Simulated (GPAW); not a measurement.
# Charge redistribution in K₂S

K₂S (space group Fm3̄m, No. 225), a = 7.454 Å. Plotted is the PBE density from GPAW (a 450 eV cutoff and 5 × 5 × 5 k-points) minus the superposed densities of free spherical atoms, in a plane that holds the shortest K–S distance. The cell and the atoms were relaxed with PBE first. Red marks more electrons than in the free atoms, blue fewer; grey discs hide the 0.65 Å about each nucleus in or near the plane.

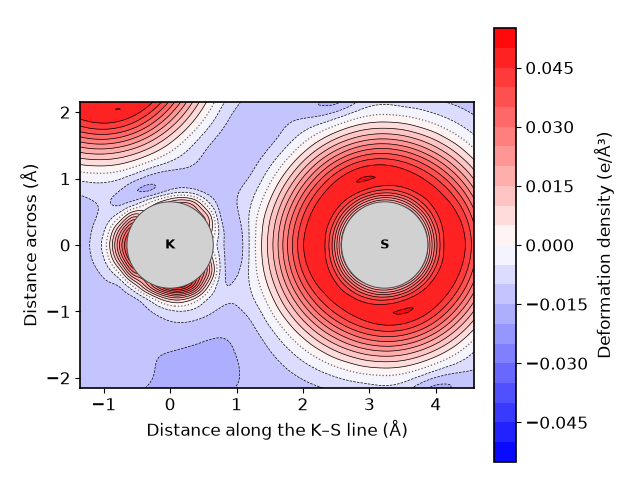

K and S are 3.23 Å apart. Along the line between them the deformation density peaks 0.97 Å from S, at 0.052 e/Å³; halfway it is 0.019 e/Å³. Summed over the region nearest to each atom, the charges are S −0.66 e and K +0.33 e (positive: electrons lost). In the whole cell, more than half an ångström from the nuclei, the deformation density runs from −0.021 to 0.069 e/Å³.

Unless a measurement is named, the values are calculated.

Cost of the run (GPAW, SCF and density, PBE, K2S, 3 atoms, k-mesh 5×5×5, cutoff 450 eV): 9.2 s of wall time on 4 MPI ranks of Arm Neoverse N1, shared host.
